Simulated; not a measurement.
## SnH4O: geometry relaxation

SnH4O, computed with RKS B3LYP-D4/def2-SVPD.

The input holds or restrains some coordinates. It belongs to a series of runs on one base structure; here: pulled along the bonds that form and break, towards end B. Figures and captions count atoms from 1; the log counts them from 0 in places.

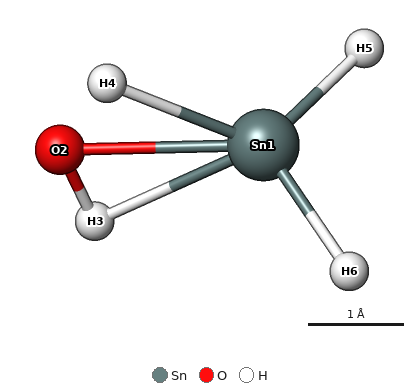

The structure as given in the input (ball-and-stick view, seen at a tilt; atoms are numbered from 1 in the order of the input). Sticks mark near contacts.

Input file:
```yaml
crystal:
  periodic: [false, false, false]
  atoms:
    - { symbol: Sn, position_ang: [0.0, 0.0, 0.0] }
    - { symbol: O, position_ang: [1.2811, 0.0, 1.739] }
    - { symbol: H, position_ang: [0.3715, -0.2814, 2.0762] }
    - { symbol: H, position_ang: [1.8761, 0.0, 0.4941] }
    - { symbol: H, position_ang: [-0.8195, 1.4198, -0.5794] }
    - { symbol: H, position_ang: [-0.8195, -1.4198, -0.5794] }
basis:
  gaussian: { orbitals: def2-SVPD }
hamiltonian:
  xc: b3lyp
  dispersion: d4
relax:
  f_tol: 0.15
  max_steps: 25
  restrain:
    - { distance: [1, 3], at: 1.01, k: 30.0 }
    - { distance: [0, 1], at: 3.16, k: 30.0 }
    - { distance: [0, 3], at: 2.94, k: 30.0 }
output:
  orbitals: {}
```

Run as:
```bash
dft run input.yaml --threads 2 --pin off --max-ram 3072MiB --backend cpu --events-out ev --progress --plain --runs-dir out
```

Output:
```
The last accepted step is kept in [file] (removed where the run ends without a failure and the disk answers)
Engine: dft, x86_64-unknown-linux-gnu
Functional definition: B3LYP
  parameter a0 = 0.2
  parameter ax = 0.72
  parameter ac = 0.81
  exchange = (1 - a0 - ax)*slater_x + ax*b88_x + a0*exact_x
  correlation = (1 - ac)*vwn_rpa_c + ac*lyp_c
1023 factors; integrals over basis functions are off by at most 2.4e-4 eV
mean field evaluation 1: about -7931.9811 eV, gradient 6.2e1 eV
mean field evaluation 2: about -7842.7313 eV, gradient 1.8e2 eV
mean field evaluation 4: about -7939.1112 eV, gradient 1.2e1 eV
mean field evaluation 8: about -7939.6634 eV, gradient 3.8e-1 eV
mean field evaluation 16: about -7939.6638 eV, gradient 6.6e-5 eV
mean field -7939.66384244 eV, -291.7772645121 hartree, gradient 6.6e-5 eV, S^2 0.000000; 0 other end points of the search recorded, 0 dependent functions left out
the calculation of the forces begins
reference -7939.66408328 eV, -291.7772733629 hartree; 17, 17 occupied and 70, 70 virtual orbitals, 1023 factors
relax step   1: F+E_penalty+E_count = -7939.77919475 eV  Δ(F+E_penalty+E_count) = +0.000e0 eV  max|allowed force component| = 4.194e0 eV/Å  E_restraint = 32.05069823 eV  max|allowed force component, restraints' pulls added| = 4.419e1 eV/Å  Δτ_max = 0.0000 Å  (27 SCF iters, accepted)
  distance O 1 - H 3 = 1.3798 Å
  distance Sn 0 - O 1 = 2.1599 Å
  distance Sn 0 - H 3 = 1.9401 Å
these checks for a lower state are left out or cut short: starts, cluster_reference, orbital_swaps, neighbouring_geometries, increment
1023 factors; integrals over basis functions are off by at most 2.9e-4 eV
mean field -7939.29097693 eV, -291.7635619574 hartree, gradient 1.5e-5 eV, S^2 0.000000; 0 other end points of the search recorded, 0 dependent functions left out
[... from here on the field's lines of each further geometry are left out, up to the last ...]
relax step   2: F+E_penalty+E_count = -7939.42132902 eV  Δ(F+E_penalty+E_count) = +3.579e-1 eV  max|allowed force component| = 4.642e0 eV/Å  E_restraint = 17.95559045 eV  max|allowed force component, restraints' pulls added| = 2.963e1 eV/Å  Δτ_max = 0.1950 Å  (38 SCF iters, accepted)
relax step   3: F+E_penalty+E_count = -7939.25295557 eV  Δ(F+E_penalty+E_count) = +1.684e-1 eV  max|allowed force component| = 5.050e0 eV/Å  E_restraint = 7.43158309 eV  max|allowed force component, restraints' pulls added| = 1.703e1 eV/Å  Δτ_max = 0.1949 Å  (39 SCF iters, accepted)
relax step   4: F+E_penalty+E_count = -7940.13370801 eV  Δ(F+E_penalty+E_count) = -8.808e-1 eV  max|allowed force component| = 4.861e0 eV/Å  E_restraint = 1.08663862 eV  max|allowed force component, restraints' pulls added| = 8.243e0 eV/Å  Δτ_max = 0.1948 Å  (33 SCF iters, accepted)
relax step   5: F+E_penalty+E_count = -7942.04543789 eV  Δ(F+E_penalty+E_count) = -1.912e0 eV  max|allowed force component| = 3.434e0 eV/Å  E_restraint = 0.02712780 eV  max|allowed force component, restraints' pulls added| = 3.398e0 eV/Å  Δτ_max = 0.1922 Å  (33 SCF iters, accepted)
relax step   6: F+E_penalty+E_count = -7942.95104204 eV  Δ(F+E_penalty+E_count) = -9.056e-1 eV  max|allowed force component| = 1.380e0 eV/Å  E_restraint = 0.05937866 eV  max|allowed force component, restraints' pulls added| = 1.906e0 eV/Å  Δτ_max = 0.1946 Å  (30 SCF iters, accepted)
relax step   7: F+E_penalty+E_count = -7943.20731592 eV  Δ(F+E_penalty+E_count) = -2.563e-1 eV  max|allowed force component| = 1.389e0 eV/Å  E_restraint = 0.05614551 eV  max|allowed force component, restraints' pulls added| = 2.158e0 eV/Å  Δτ_max = 0.1731 Å  (28 SCF iters, accepted)
relax step   8: F+E_penalty+E_count = -7943.32902023 eV  Δ(F+E_penalty+E_count) = -1.217e-1 eV  max|allowed force component| = 2.257e0 eV/Å  E_restraint = 0.01632681 eV  max|allowed force component, restraints' pulls added| = 2.323e0 eV/Å  Δτ_max = 0.1951 Å  (29 SCF iters, accepted)
relax step   9: F+E_penalty+E_count = -7943.51088558 eV  Δ(F+E_penalty+E_count) = -1.819e-1 eV  max|allowed force component| = 9.418e-1 eV/Å  E_restraint = 0.01083495 eV  max|allowed force component, restraints' pulls added| = 6.794e-1 eV/Å  Δτ_max = 0.2000 Å  (28 SCF iters, accepted)
relax step  10: F+E_penalty+E_count = -7943.55424125 eV  Δ(F+E_penalty+E_count) = -4.336e-2 eV  max|allowed force component| = 1.015e0 eV/Å  E_restraint = 0.01036224 eV  max|allowed force component, restraints' pulls added| = 7.279e-1 eV/Å  Δτ_max = 0.1998 Å  (28 SCF iters, accepted)
the calculation of the forces begins
reference -7943.45884029 eV, -291.9167281108 hartree; 17, 17 occupied and 70, 70 virtual orbitals, 1023 factors
relax step  11: F+E_penalty+E_count = -7943.57656145 eV  Δ(F+E_penalty+E_count) = -2.232e-2 eV  max|allowed force component| = 9.553e-1 eV/Å  E_restraint = 0.01420675 eV  max|allowed force component, restraints' pulls added| = 7.448e-2 eV/Å  Δτ_max = 0.0879 Å  (28 SCF iters, accepted)
  distance O 1 - H 3 = 0.9844 Å
  distance Sn 0 - O 1 = 3.1447 Å
  distance Sn 0 - H 3 = 2.9475 Å
1023 factors; integrals over basis functions are off by at most 3.7e-4 eV
mean field evaluation 96: about -7943.4554 eV, gradient 2.0e-1 eV
```

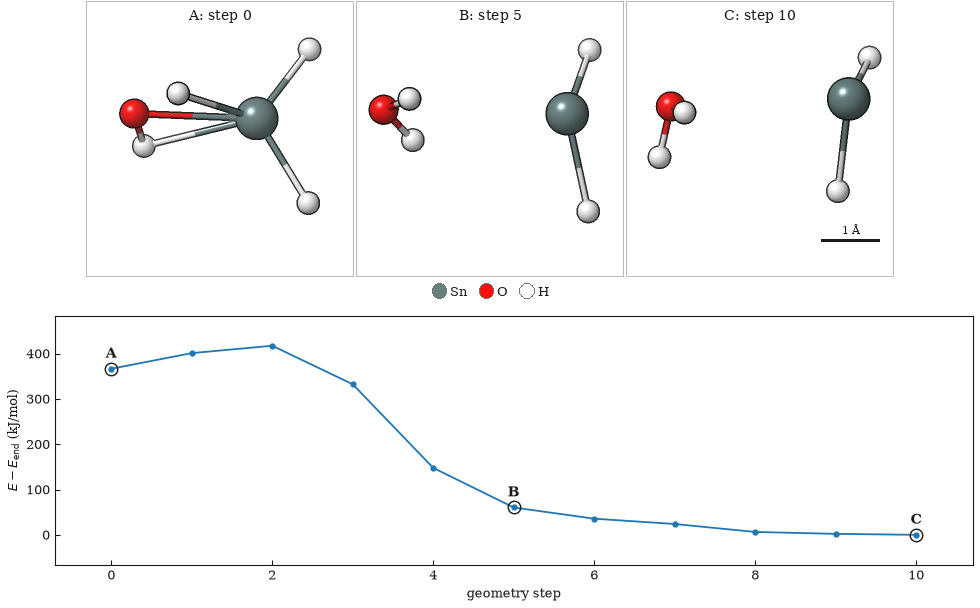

Frames of the restrained relaxation (ball-and-stick view, seen at a tilt) above the curves, on which the letters mark them (the first geometry is step 0 here and step 1 in the log).

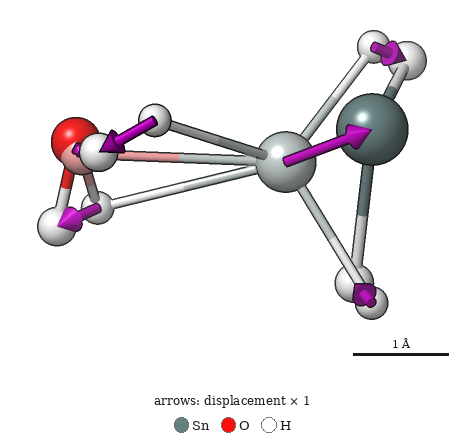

Start (faint) and end (solid) with the displacements as pink arrows, at true length (ball-and-stick view, seen at a tilt). The two geometries are laid on each other by the best rigid fit. The energy falls by 366.4 kJ/mol in 10 geometry steps. Largest force component: 4.2 eV/Å at the start, 0.96 eV/Å at the end. The atom that moves furthest after the best rigid fit is Sn1 (1.09 Å). By element the largest moves are Sn 1.09 Å, H 0.72 Å, O 0.17 Å. Distances before and after: Sn1–H3 2.128 → 3.543 Å, Sn1–H4 1.940 → 2.947 Å, Sn1–O2 2.160 → 3.145 Å, O2–H4 1.380 → 0.984 Å. New bonds form: O2–H4 (1.38 → 0.98 Å). Bonds break: Sn1–H4 (1.94 → 2.95 Å), Sn1–O2 (2.16 → 3.14 Å). Among the angles that change: H5–Sn1–H6 109.5° → 90.9°. (Atoms are counted from 1 in the order of the input.)

```
mean field -7943.45858655 eV, -291.9167187861 hartree, gradient 2.0e-5 eV, S^2 0.000000; 1 other end points of the search recorded, 0 dependent functions left out
the calculation of the forces begins
reference -7943.45884029 eV, -291.9167281108 hartree; 17, 17 occupied and 70, 70 virtual orbitals, 1023 factors
Total energy: -7943.57681519 eV, -291.9210636085 hartree
Atom 0 at    -0.036667     0.156811    -1.064333 Å, force     0.039726     0.019701     0.310934 eV/Å
Atom 1 at     1.322842     0.171143     1.771271 Å, force     0.345854    -0.305945    -0.955280 eV/Å
Atom 2 at     0.945795    -0.572647     2.260220 Å, force     0.002807     0.013611    -0.066632 eV/Å
Atom 3 at     1.924131    -0.228677     1.102270 Å, force    -0.369394     0.274828     0.761262 eV/Å
Atom 4 at    -1.316690     1.337056    -0.681857 Å, force    -0.012228    -0.003698    -0.013672 eV/Å
Atom 5 at    -0.949711    -1.145086    -0.237071 Å, force    -0.006766     0.001503    -0.036611 eV/Å
Dipole moment:     0.259858    -0.323147    -0.010258 e Å
```

Trajectory as extended XYZ (Å, eV, eV/Å), 11 frames, from step=1 to step=11:
```
6
Properties=species:S:1:pos:R:3:forces:R:3 step=1 energy=-7939.77920
Sn    0.0000    0.0000    0.0000    2.6182   0.5197  -4.1941
O     1.2811    0.0000    1.7390   -2.6169   0.0483   3.0849
H     0.3715   -0.2814    2.0762    1.9857  -0.2059   1.3770
H     1.8761    0.0000    0.4941   -1.2002  -0.3268  -1.9471
H    -0.8195    1.4198   -0.5794   -0.4075  -0.0249   0.8054
H    -0.8195   -1.4198   -0.5794   -0.3793  -0.0104   0.8738
6
Properties=species:S:1:pos:R:3:forces:R:3 step=2 energy=-7939.42133
Sn   -0.1479    0.0025   -0.1270    4.6420   0.2827  -2.2251
O     1.3432   -0.0021    1.7879   -1.6539   0.1101   0.9338
H     0.3889   -0.2802    2.0811    2.5281  -0.0069  -0.0527
H     1.9535   -0.0016    0.5621   -2.7347  -0.4152   0.4777
H    -0.8241    1.4229   -0.5770   -1.4061   1.1516   0.3943
H    -0.8239   -1.4230   -0.5766   -1.3755  -1.1222   0.4720
6
Properties=species:S:1:pos:R:3:forces:R:3 step=3 energy=-7939.25296
Sn   -0.2826    0.0044   -0.2679    5.0501   0.0299  -1.1166
O     1.4324   -0.0030    1.8219   -0.2078  -0.1107  -0.4166
H     0.4183   -0.2773    2.0692    3.5729   0.4160  -1.4301
H     2.0051   -0.0061    0.6795   -3.6932  -0.4414   3.2478
H    -0.8420    1.4398   -0.5766   -2.3685   2.3298  -0.1720
H    -0.8415   -1.4393   -0.5755   -2.3535  -2.2236  -0.1126
6
Properties=species:S:1:pos:R:3:forces:R:3 step=4 energy=-7940.13371
Sn   -0.3916    0.0044   -0.4294    4.8610  -0.0606  -0.3901
O     1.5466   -0.0066    1.8521   -1.0677  -0.4691  -0.5804
H     0.4855   -0.2667    2.0286    4.5115   0.7776  -1.6844
H     2.0314   -0.0145    0.8665   -3.2265  -0.3500   3.1425
H    -0.8909    1.4825   -0.5844   -2.5367   2.4116  -0.2562
H    -0.8912   -1.4805   -0.5829   -2.5417  -2.3095  -0.2313
6
Properties=species:S:1:pos:R:3:forces:R:3 step=5 energy=-7942.04544
Sn   -0.3218    0.0054   -0.6080    3.4337  -0.0060  -0.8127
O     1.6106    0.0051    1.9249   -1.9025  -0.3825   0.6218
H     0.6023   -0.2603    1.9624    3.3977   0.5869  -0.7427
H     2.0729   -0.0368    1.0528   -1.4167  -0.2503   0.5318
H    -1.0353    1.5234   -0.5917   -1.7554   0.6721   0.1846
H    -1.0390   -1.5182   -0.5899   -1.7567  -0.6202   0.2173
6
Properties=species:S:1:pos:R:3:forces:R:3 step=6 energy=-7942.95104
Sn   -0.1691    0.0092   -0.7286    1.0664   0.0374  -0.5974
O     1.5947    0.0298    1.9668    0.5854   0.1812  -0.4283
H     0.6689   -0.2717    1.9330    0.7941  -0.1057  -0.3700
H     2.1094   -0.0586    1.1168   -1.3799  -0.1454   1.0468
H    -1.1554    1.4957   -0.5719   -0.5401  -0.4279   0.1490
H    -1.1588   -1.4859   -0.5656   -0.5260   0.4604   0.1999
6
Properties=species:S:1:pos:R:3:forces:R:3 step=7 energy=-7943.20732
Sn   -0.1010    0.0256   -0.7757    0.7948   0.0567  -0.4602
O     1.5926    0.1100    1.9613   -0.0716  -0.2730  -0.8057
H     0.7184   -0.3538    1.9853    1.3886   0.2031  -0.3014
H     2.1367   -0.0962    1.1443   -1.3671  -0.0221   1.2623
H    -1.2341    1.3581   -0.6023   -0.3819   0.0170   0.1108
H    -1.2230   -1.3252   -0.5624   -0.3629   0.0183   0.1942
6
Properties=species:S:1:pos:R:3:forces:R:3 step=8 energy=-7943.32902
Sn   -0.0568    0.0513   -0.8399    0.1516   0.0792  -0.1869
O     1.5424    0.2328    1.9056   -0.8832  -2.2566  -1.1341
H     0.8254   -0.4725    2.0972    1.8671   1.5048  -0.3406
H     2.1134   -0.1602    1.1677   -1.0936   0.6394   1.4724
H    -1.2842    1.3276   -0.6303   -0.0308  -0.0486   0.0419
H    -1.2506   -1.2604   -0.5499   -0.0111   0.0819   0.1474
6
Properties=species:S:1:pos:R:3:forces:R:3 step=9 energy=-7943.51089
Sn   -0.0182    0.1131   -0.9337   -0.1744  -0.0063   0.1099
O     1.4672    0.1999    1.8596   -0.1203  -0.8951  -0.9418
H     0.8535   -0.5208    2.1201    0.5897   0.4535  -0.1152
H     2.0524   -0.1847    1.1582   -0.5825   0.3421   0.9198
H    -1.3207    1.3136   -0.6631    0.0985  -0.0242  -0.0069
H    -1.1445   -1.2025   -0.3906    0.1889   0.1301   0.0342
6
Properties=species:S:1:pos:R:3:forces:R:3 step=10 energy=-7943.55424
Sn   -0.0274    0.1692   -1.0294   -0.0089   0.3150   0.1798
O     1.4019    0.1822    1.7764   -0.1613  -1.0150  -0.5882
H     0.8939   -0.5031    2.2739    0.6313   0.6102  -0.6179
H     1.9568   -0.2936    1.1084   -0.5451   0.3567   0.9672
H    -1.3685    1.3178   -0.6661    0.1604  -0.1026  -0.0431
H    -0.9670   -1.1540   -0.3127   -0.0763  -0.1643   0.1022
6
Properties=species:S:1:pos:R:3:forces:R:3 step=11 energy=-7943.57656
Sn   -0.0367    0.1568   -1.0643    0.0397   0.0197   0.3109
O     1.3228    0.1711    1.7713    0.3459  -0.3059  -0.9553
H     0.9458   -0.5726    2.2602    0.0028   0.0136  -0.0666
H     1.9241   -0.2287    1.1023   -0.3694   0.2748   0.7613
H    -1.3167    1.3371   -0.6819   -0.0122  -0.0037  -0.0137
H    -0.9497   -1.1451   -0.2371   -0.0068   0.0015  -0.0366
```

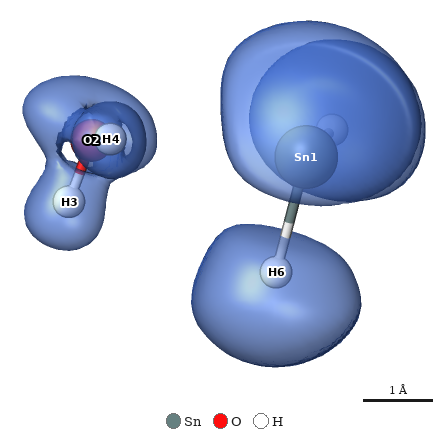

Isosurface of the ELF at 0.8 (blue), seen at a tilt. Only the valence region is drawn (cores and ρ < 0.01 e/Å³ removed). Values along the shortest contacts: Sn1···O2 (3.14 Å): the ELF is only about 0.05 between them. O–H (0.97 Å): the ELF climbs to about 1 towards the hydrogen, as it does in any bond to H; a covalent bond by its length.

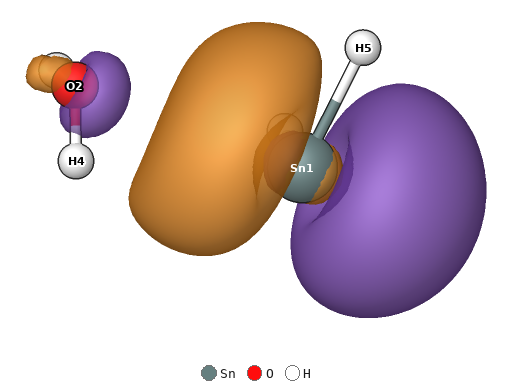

One frontier orbital at ±0.1 Å⁻³ᐟ² (orange and purple are the two phases), seen from the side. The LUMO, at −2.83 eV. Its weight (Hirshfeld) is mainly on Sn1 (85 %).

Results in brief:

```tsv
quantity	value
outcome	converged under the restraints of the input
total energy	−7943.5768 eV
mean-field energy	−7943.4588 eV
largest force (length of the vector) at the end, held atoms and coordinates included	1.061 eV/Å
hardware	2 threads of Intel Xeon (Granite Rapids), 64 GiB of memory available, shared host
wall time	12 s (CPU time 22 s)
peak memory	0.19 GiB
```
